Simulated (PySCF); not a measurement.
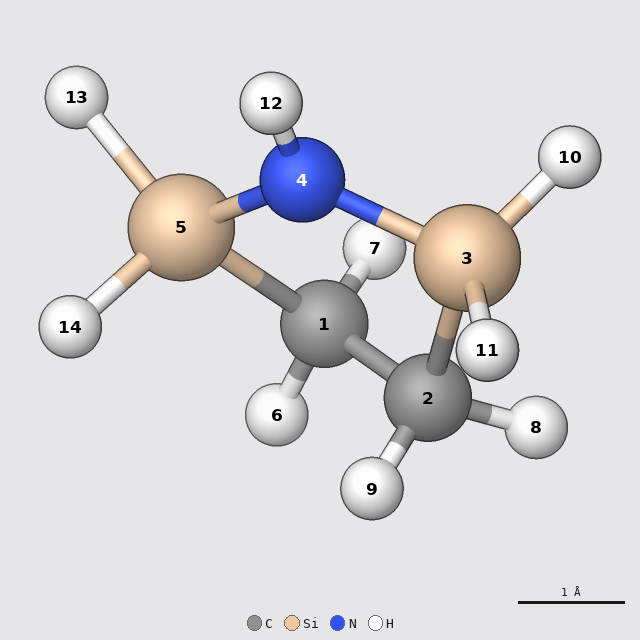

The view is orthographic, and the bar gives the scale. Geometry: a distorted geometry made from a computed GFN2-xTB structure, not a minimum.

Give an XYZ file in the frame of the picture: x to the right, y up, z towards the viewer, origin at the mean of the atomic positions.

```xyz
14
C2H9NSi2
C   -0.13  -0.36  -1.27
C    0.84  -1.06  -0.33
Si   1.22   0.26   1.02
N   -0.34   1.00   0.92
Si  -1.48   0.55  -0.22
H   -0.58  -1.22  -1.85
H    0.34   0.36  -1.97
H    1.87  -1.34  -0.72
H    0.32  -1.91   0.09
H    2.18   1.21   0.93
H    1.41  -0.61   2.23
H   -0.64   1.72   1.53
H   -2.47   1.78  -0.66
H   -2.53  -0.39   0.30
```

Cost: the PBE0/pcSseg-1 NMR shielding run behind this (14 atoms in its input) needed 14 s on one thread (processor not recorded).
